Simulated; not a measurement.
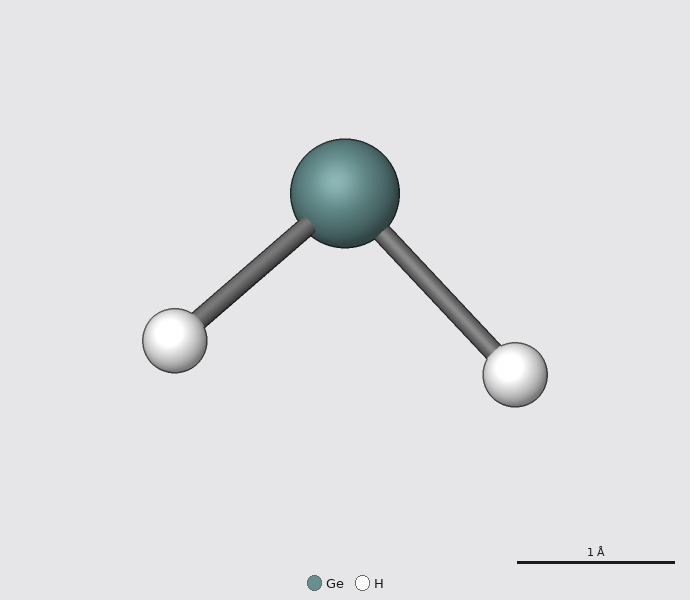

Simulated data, not a measurement (program: the program).

Rendered structure (ball-and-stick style).

Describe the molecule.

The molecule is GeH₂. Its SMILES string is `[GeH2]`. This geometry has C2v symmetry. Coordination: 1 Ge bent.

Timing: the PBE0-D4/def2-TZVP relaxation behind this (3 atoms in its input) took 2.8 s (wall time) on 2 threads (processor not recorded). The program was a development build.
